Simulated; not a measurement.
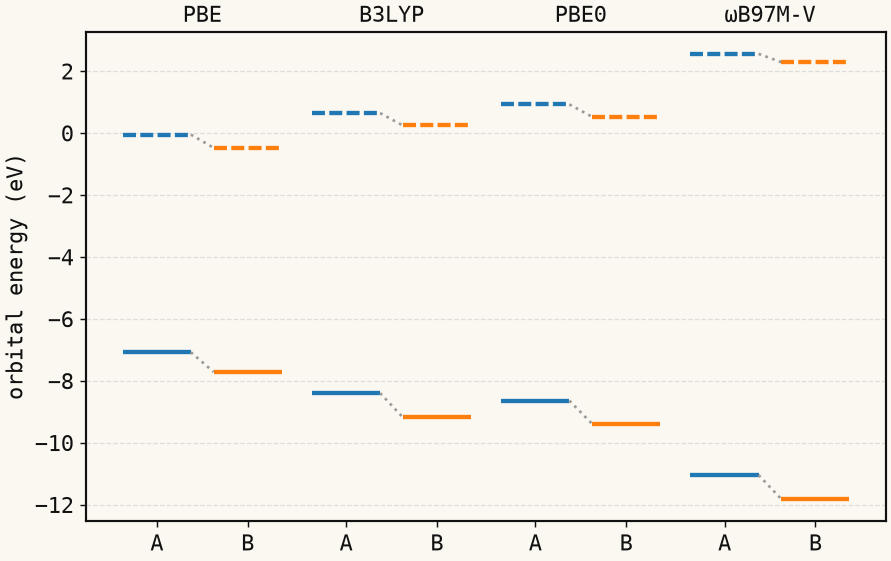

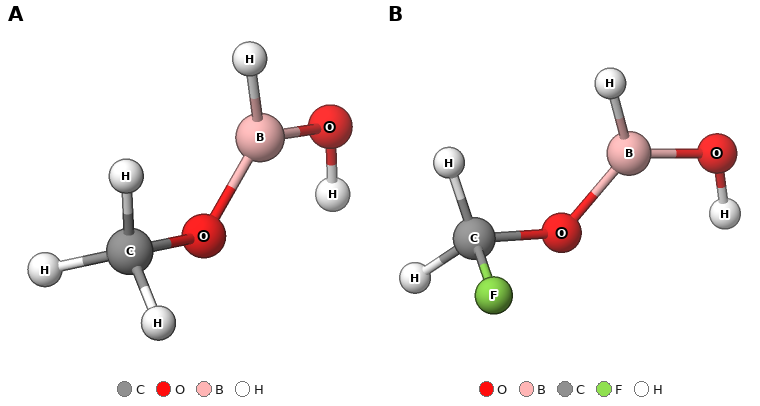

One change: A, CH₅BO₂ (SMILES COBO), becomes B, CH₄BFO₂ (SMILES OBOCF). H on C is replaced by F. HOMO (solid) and LUMO (dashed) computed in def2-TZVPP at PBE0-D4/def2-TZVP geometries, both minima by their frequencies, gas phase. Empty levels above zero depend strongly on the basis.

### What does the change do to HOMO and LUMO?

PBE: the HOMO falls by 0.64 eV, the LUMO falls by 0.42 eV, and the separation goes from 7.03 to 7.24 eV. B3LYP: the HOMO falls by 0.78 eV, the LUMO falls by 0.40 eV, and the separation goes from 9.04 to 9.42 eV. PBE0: the HOMO falls by 0.75 eV, the LUMO falls by 0.40 eV, and the separation goes from 9.57 to 9.92 eV. ωB97M-V: the HOMO falls by 0.78 eV, the LUMO falls by 0.27 eV, and the separation goes from 13.60 to 14.11 eV.

### Do the functionals agree on the effect?

They agree on the direction for both levels; the HOMO shift lies between −0.78 and −0.64 eV and the LUMO shift between −0.42 and −0.27 eV, while the separations themselves differ by up to 6.9 eV between functionals.

Known limits of this run: one conformer of each flexible molecule.
